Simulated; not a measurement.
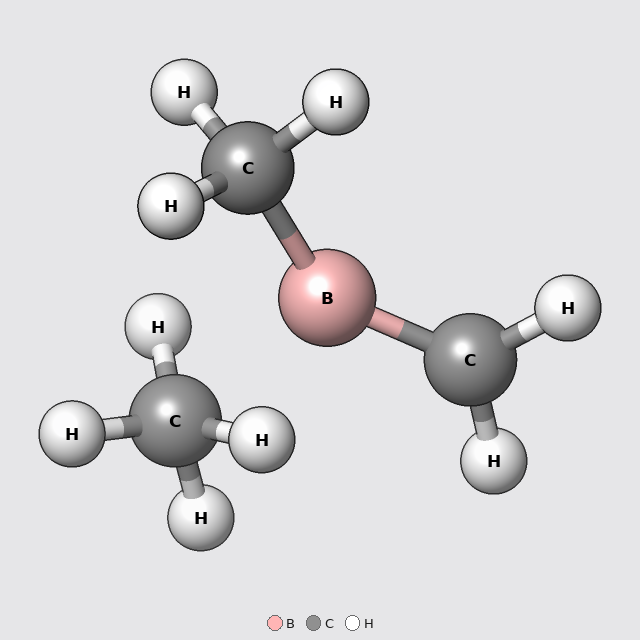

The structure as it stands in the input.

The calculation was set up as follows.

```yaml
crystal:
  periodic: [false, false, false]
  atoms:
    - {symbol: B, position_ang: [-0.423224, -0.051296, -0.140391]}
    - {symbol: C, position_ang: [1.073621, 0.572863, 0.868693]}
    - {symbol: C, position_ang: [-1.622349, 0.139838, 0.573217]}
    - {symbol: H, position_ang: [0.299808, -0.087075, 1.055687]}
    - {symbol: C, position_ang: [0.123111, -0.713525, -1.443023]}
    - {symbol: H, position_ang: [1.977424, -0.028228, 0.822826]}
    - {symbol: H, position_ang: [1.159547, 1.349924, 0.092589]}
    - {symbol: H, position_ang: [0.965258, 1.100703, 1.811952]}
    - {symbol: H, position_ang: [-1.708064, 0.613414, 1.545771]}
    - {symbol: H, position_ang: [-2.553234, -0.231944, 0.169409]}
    - {symbol: H, position_ang: [0.636840, -0.009346, -2.108169]}
    - {symbol: H, position_ang: [-0.739631, -1.106399, -1.984190]}
    - {symbol: H, position_ang: [0.811092, -1.548931, -1.264272]}
basis:
  gaussian: {orbitals: def2-TZVP}
hamiltonian: {xc: pbe0, dispersion: d4}
relax: {f_tol: 0.005, max_steps: 200}
```

It was started with:

```sh
dft run in.yaml --threads 4 --pin off --events-out ev --progress --plain --max-ram 9574MiB
```

Result (its end):

```
mean field -3929.08398081 eV, -144.3911730660 hartree, gradient 2.2e-5 eV, S^2 0.000000; 1 other end points of the search recorded, 0 dependent functions left out
the calculation of the forces begins
reference -3929.08401431 eV, -144.3911742970 hartree; 16, 16 occupied and 162, 162 virtual orbitals, 1105 factors
Total energy: -3929.23820211 eV, -144.3968405943 hartree
Atom 0 at    -1.096627    -0.362863    -0.588931 Å, force    -0.000761     0.000400     0.000602 eV/Å
Atom 1 at     1.545428     0.739895     1.244147 Å, force     0.001872    -0.001671     0.003907 eV/Å
Atom 2 at    -2.085013     0.071056     0.272065 Å, force    -0.003901    -0.000465     0.000630 eV/Å
Atom 3 at     0.959259    -0.115877     1.580053 Å, force     0.001353     0.002071     0.001978 eV/Å
Atom 4 at    -0.059473    -0.869652    -1.583832 Å, force     0.001934    -0.002208     0.000281 eV/Å
Atom 5 at     2.330724     0.403193     0.567760 Å, force     0.001516     0.000079    -0.001506 eV/Å
Atom 6 at     0.897249     1.449147     0.729187 Å, force    -0.002966     0.003075    -0.003650 eV/Å
Atom 7 at     1.996192     1.228013     2.107830 Å, force    -0.002033    -0.003469    -0.000977 eV/Å
Atom 8 at    -1.877333     0.590764     1.201162 Å, force     0.000965    -0.000724    -0.001693 eV/Å
Atom 9 at    -3.137927    -0.088757     0.059335 Å, force     0.002930     0.001016     0.000990 eV/Å
Atom 10 at     0.535298    -0.068709    -2.028276 Å, force    -0.000420    -0.000048     0.000428 eV/Å
Atom 11 at    -0.613271    -1.351021    -2.400469 Å, force     0.000284     0.000685    -0.000567 eV/Å
Atom 12 at     0.605693    -1.625191    -1.159931 Å, force    -0.000773     0.001262    -0.000422 eV/Å
Dipole moment:     0.251835    -0.113380    -0.223254 e Å
```

Time and hardware: a run of the PBE0-D4/def2-TZVP calculation behind this (13 atoms in its input) took 69 s on 4 threads of Arm Neoverse V1. The host was shared, and the program was a development build.
